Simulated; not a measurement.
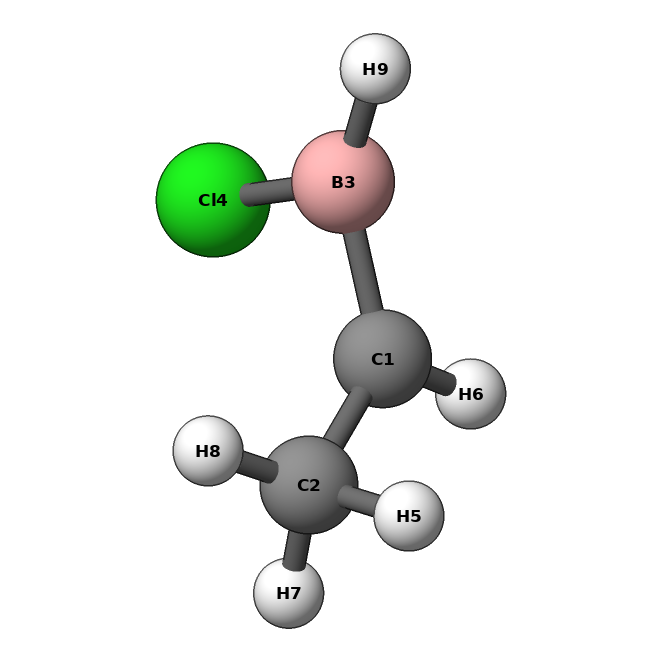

The questions are on Mulliken charges. State: charge +1, singlet. The computed structure is the end point of a PBE0-D4/def2-TZVP optimisation. No frequency run is at hand to confirm it as a minimum. Method: RKS PBE0-D4/def2-TZVP.

Which atom carries the highest charge (most positive or least negative)?

H5, H6 (0.24 e).

And the lowest?

C2 (−0.33 e).

List the Mulliken charges.

| atom | value (e) |
| --- | --- |
| C1 | 0.01 |
| C2 | −0.33 |
| B3 | 0.15 |
| Cl4 | 0.13 |
| H5 | 0.24 |
| H6 | 0.24 |
| H7 | 0.22 |
| H8 | 0.20 |
| H9 | 0.15 |

Mulliken values depend strongly on the basis set and can even reverse the polarity of a bond.

Cost: the PBE0-D4/def2-TZVP run behind this (9 atoms in its input) took 37 s of wall time on 2 threads of AMD EPYC 7B13. The host was shared, so the time is rough. The program was a development build.
